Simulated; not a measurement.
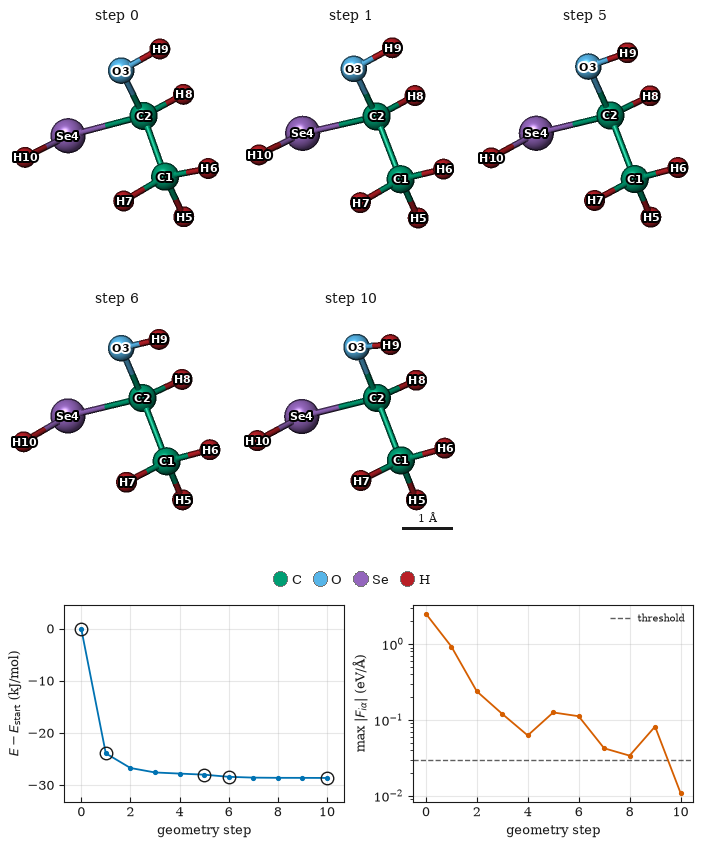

Frames of a relaxation of C₂H₆OSe (coarse preliminary run), marked on the history of the run. A ball-and-stick model, seen at a tilt.

The start comes from a force field.

The calculation used RKS PBE-D4/def2-SVP.

The input:
```yaml
crystal:
  periodic: [false, false, false]
  atoms:
    - {symbol: C, position_ang: [-0.798900, 0.544200, -0.109900]}
    - {symbol: C, position_ang: [0.104700, -0.595900, 0.011700]}
    - {symbol: O, position_ang: [0.824200, -0.479600, 1.178700]}
    - {symbol: Se, position_ang: [1.400300, -0.628600, -1.512300]}
    - {symbol: H, position_ang: [-1.418700, 0.500500, -1.086900]}
    - {symbol: H, position_ang: [-1.564700, 0.609800, 0.724900]}
    - {symbol: H, position_ang: [-0.255100, 1.547200, -0.115600]}
    - {symbol: H, position_ang: [-0.434300, -1.525900, 0.005500]}
    - {symbol: H, position_ang: [0.257300, -0.720500, 1.980200]}
    - {symbol: H, position_ang: [1.968300, 0.697600, -1.073400]}
basis:
  gaussian: {orbitals: def2-SVP}
hamiltonian: {xc: pbe, dispersion: d4}
relax: {f_tol: 0.03, max_steps: 200}
```

Launched with:
```bash
dft run in.yaml --threads 4 --pin off --events-out ev --progress --plain --max-ram 10444MiB
```

Q: What happens along the run?

A: The atom that moves furthest after the best rigid fit is H9 (0.31 Å). By element the largest moves are H 0.31 Å, O 0.14 Å, C 0.05 Å, Se 0.05 Å. Some distances before and after: C1–C2 1.460 → 1.524 Å, C1–H5 1.158 → 1.107 Å, C2–H8 1.075 → 1.119 Å, C2–O3 1.376 → 1.410 Å. Bond angles that change, for instance: Se4–C2–H8 107.8° → 101.3°, C2–O3–H9 111.0° → 106.8°, C2–C1–H6 113.7° → 110.0°. Among other motions, groups turn about C2–O3 by about 30°. Over 10 geometry steps the energy falls by 28.6 kJ/mol. The largest force component goes from 2.5 to 0.011 eV/Å. From step 0 to 1: H8 moves most (0.08 Å), energy −23.9 kJ/mol. From step 1 to 5: H9 moves most (0.11 Å), energy −4.09 kJ/mol. From step 5 to 6: H9 moves most (0.09 Å), energy −0.41 kJ/mol. From step 6 to 10: H9 moves most (0.14 Å), energy −0.22 kJ/mol.

The run behind this (10 atoms in its input) took 11 s of wall time on 4 threads of Arm Neoverse V2. The host was shared with other jobs. The program was a development build.
